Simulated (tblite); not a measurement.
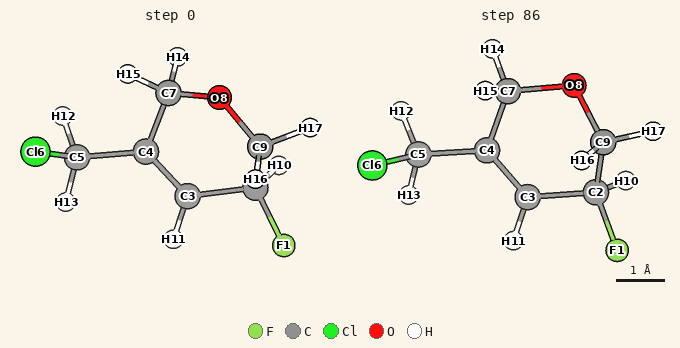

The structure of C$_{6}$H$_{8}$ClFO before (left) and after (right) a relaxation, at one scale.

The picture is a ball-and-stick view, seen at a tilt.

Computed with GFN2-xTB geometry optimisation, gas phase (tblite). 

> Summarise the run.

The largest move after the best rigid fit is that of O8, 0.75 Å. Largest moves by element: O 0.75 Å, H 0.67 Å, Cl 0.32 Å, F 0.32 Å, C 0.14 Å. Near-neighbour distances that change, for instance: C7–O8 1.337 → 1.409 Å, O8–C9 1.353 → 1.404 Å, C2–C9 1.488 → 1.533 Å, C9–H17 1.128 → 1.091 Å. Bond angles that change, for instance: C2–C9–O8 119.1° → 109.6°, C7–O8–C9 120.2° → 112.7°, C3–C2–H10 106.2° → 110.8°. Groups turn about C7–O8 by about 65°, O8–C9 by about 55°, C4–C7 by about 35°. After 86 geometry steps the energy has fallen by 52.9 kJ/mol.

Time and hardware: the GFN2-xTB geometry optimisation behind this (17 atoms in its input) needed 0.6 s of wall time on one thread of Arm Neoverse V2, with a peak memory of 0.18 GiB. The host was shared with other jobs.
